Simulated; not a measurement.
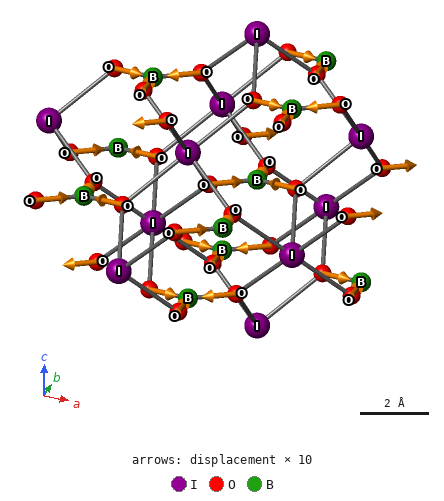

This is a relaxation of a crystal of BIO3 (a generated structure, set up in R-3c). The starting structure is drawn; orange arrows show the displacements, magnified 10 times.

The picture is a ball-and-stick view of the atoms within 5.8 Å of the atom that moves most (axes of the conventional cell (3 times the calculation's cell)), seen slightly off an axis. Lengths and directions refer to the drawn axes.

The start is a swapped structure.

These are results of DFT, PAW plane waves, PBE, not measurements.

Input
```yaml
crystal:
  lattice:
    - [2.718455, 4.708498, 0.0]
    - [-2.718455, 4.708498, 0.0]
    - [-2.718455, 1.569496, 5.977471]
  atoms:
    - { symbol: I, position: [0.0, 0.0, 0.0] }
    - { symbol: I, position: [0.5, 0.0, 0.5] }
    - { symbol: O, position: [0.9713, 0.7787, 0.75] }
    - { symbol: O, position: [0.25, 0.2213, 0.75] }
    - { symbol: O, position: [0.5287, 0.5, 0.75] }
    - { symbol: O, position: [0.0287, 0.2213, 0.25] }
    - { symbol: O, position: [0.75, 0.7787, 0.25] }
    - { symbol: O, position: [0.4713, 0.5, 0.25] }
    - { symbol: B, position: [0.25, 0.5, 0.75] }
    - { symbol: B, position: [0.75, 0.5, 0.25] }
  symmetry: { tolerance: 0.0003 }
kpoints:
  mp_grid: { grid: [5, 5, 5], shift: [0, 0, 0] }
magnetization:
  spin_polarized: false
scf:
  occupations: { method: fermi_dirac }
  lower_state_search: "off"
hamiltonian:
  pseudopotentials: { kind: paw }
  xc: pbe
basis:
  ecutwfc: 420
  fft_grid_basis: typed
relax:
  max_steps: 40
  f_tol: 0.03
output:
  forces: true
  stress: true
  eigenvalues: true
  bader: true
  populations: true
  elf: true
  write_potential: true
  volumetric_format: npy
  dos:
    e_range: [-12, 8]
    de: 0.05
    projected: { site_lists: { B: [B], I: [I], O: [O] } }
checkpoint:
  read: saved_state
```

Run as
```bash
dft run input.yaml --threads 2 --pin off --max-ram 2560MiB --backend cpu --events-out ev --progress --plain --runs-dir out
```

Which element moves most?

Answer. Oxygen: up to 0.11 Å, against 0.00 Å for iodine.

Describe the change and its energy.

Answer. The largest moves, 0.11 Å, are those of O3, O4, O5, O6, O7 and O8. O8 goes along [1 1 0]. I and B stay in place. The lattice vectors keep their values. Near-neighbour distances that change, for instance: O3–B9 1.515 → 1.405 Å, I1–O3 2.479 → 2.534 Å. Bond angles that change, for instance: I1–O4–I2 121.9° → 117.6°, I1–O4–B9 119.0° → 121.2°. The space group stays R-3c (No. 167). The energy falls by 1.097 eV per cell of the calculation in 3 accepted moves (4 points after the start). Largest force component: 3 eV/Å at the start, 0.023 eV/Å at the end. 1 step only repeated the SCF at the same geometry.

Timing: the run behind this (10 atoms in its input) took 45 s of wall time on 2 threads of Arm Neoverse V2, with a peak memory of 0.5 GiB. The host was shared, and the program was a development build.
